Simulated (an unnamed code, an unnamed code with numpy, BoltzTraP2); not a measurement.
## AlBAs2 (invented, CuAu-ordered zincblende type): |S| of electrons against n = N_ionised, fitted and tested on a withheld row

System: AlBAs2 (invented, CuAu-ordered zincblende type), 1 B, 1 Al and 2 As in the cell, space group P-4m2. Cell as run: a = 3.612, b = 3.612, c = 5.378 Å, angles 90.0, 90.0, 90.0°, 4 atoms. From the study “What limits the mobility in AlBAs2 (invented, CuAu-ordered zincblende type)”.

Method: DFT LDA, scalar-relativistic, plane waves, PAW (unnamed code). Settings shared by all rows: cutoff 420 eV. The relaxation-time mobilities include in-scattering, computed again from the inputs after a first pass without it. The continuum model cannot tell whether a carrier traps itself on a few atoms, as holes do in many halides and oxides. Two models stand side by side: the polaron model dresses the carrier and counts polar modes alone, while the relaxation-time model keeps the bare mass and adds acoustic and impurity scattering, so their mobilities need not agree. Hellwarth's formula also reads low where kT is well under the phonon energy, by about 3kT/2ħω. These are closed-form models on parabolic, isotropic bands, good for trends.

Parabolic valleys; elastic rates added, polar scattering with in-scattering (Rode's ladder).

Results; the value marked ? is withheld:

| n = N_ionised (cm⁻³) | \|S\| of electrons (μV/K) |
| --- | --- |
| 1.000e15 | 1048 |
| 1.000e16 | 855 |
| 1.000e17 | 676 |
| 1.000e18 | ? |
| 1.000e19 | 334 |
| 1.000e20 | 143 |

What |S| of electrons should the row at n = N_ionised = 1.000e18 cm⁻³ hold? Fit a suitable law to the other rows.

**Law.** For a non-degenerate semiconductor the Seebeck coefficient moves by (k/e) ln 10 = 198 μV/K for each decade of carriers, a straight line in log10 n. Only rows with |S| over 200 μV/K (a picked bound, near the onset of degeneracy) and past any maximum of |S| are used. In symbols, S = c0 + c1 log10 n, with |S| of electrons in μV/K.

**Fit.** Least squares on 4 rows: the means are 16.75 for log10 n and 728.25 for the value; the sums about the means are Sxx = 8.75 and Sxy = -1554.75. So c1 = Sxy/Sxx = -177.69 and c0 = 728.25 − c1 × 16.75 = 3704.49.

| n = N_ionised (cm⁻³) | log10 n | computed | fit | computed − fit |
| --- | --- | --- | --- | --- |
| 1.000e15 | 15 | 1048 | 1039.1 | 8.9 |
| 1.000e16 | 16 | 855 | 861.4 | -6.4 |
| 1.000e17 | 17 | 676 | 683.8 | -7.8 |
| 1.000e19 | 19 | 334 | 328.4 | 5.6 |

The slope is -178 μV/K a decade, 90 % of the non-degenerate 198.

**Prediction.** At n = N_ionised = 1.000e18 cm⁻³, log10 n = 18, so the law predicts 506.1 μV/K. The computed value is 515 μV/K, 8.9 above the prediction (1.8 % of it). The row lies between fitted rows, so this is an interpolation. The miss is about equal to the rms residual of the fit, 7.3.

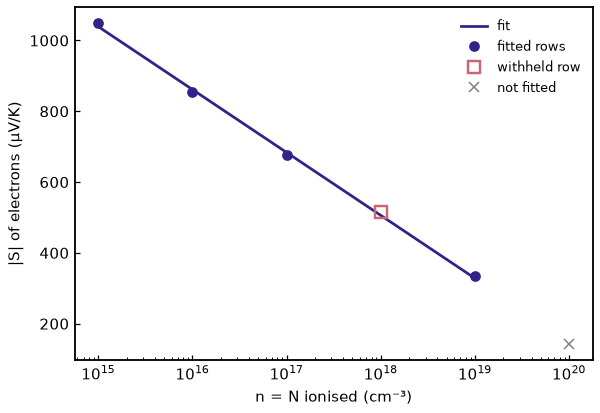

The rows, the fitted law and the withheld row.

Wall times in the study that this comes from, which may hold more runs than are used here (LDA, AlBAs2, 4 atoms), all on 2 threads of Arm Neoverse V2, shared host:

| program | run | k-mesh | cutoff | dense mesh | runs | wall time |
| --- | --- | --- | --- | --- | --- | --- |
| unnamed code | SCF | 6×6×4 | 420 eV | – | 1 | 2 s |
| unnamed code | cell relaxation | 6×6×4 | 420 eV | – | 1 | 11 s |
| unnamed code | cell relaxation | 10×10×8 | 420 eV | – | 4 | 17 to 37 s each |
| unnamed code | SCF, dense-mesh levels and bands, from a saved state | 10×10×8 | 420 eV | 16×16×12 | 1 | 30 s |
| unnamed code | SCF and states at listed k-points, from a saved state | 10×10×8 | 420 eV | – | 3 | 10 to 23 s each |
| BoltzTraP2 | BoltzTraP2 interpolation and integration | – | – | 16×16×12 | 1 | 4.3 s |
| unnamed code | relaxation of atoms and states at listed k-points | 8×8×6 | 420 eV | – | 6 | 10 to 24 s each |
| unnamed code | DFPT phonons | 10×10×8 | 420 eV | – | 1 | 5.8 min |

[Hosts, paths, dates, database ids (printed as entryN), source tags and the programs' standing remarks are cut or masked in the printed files.]
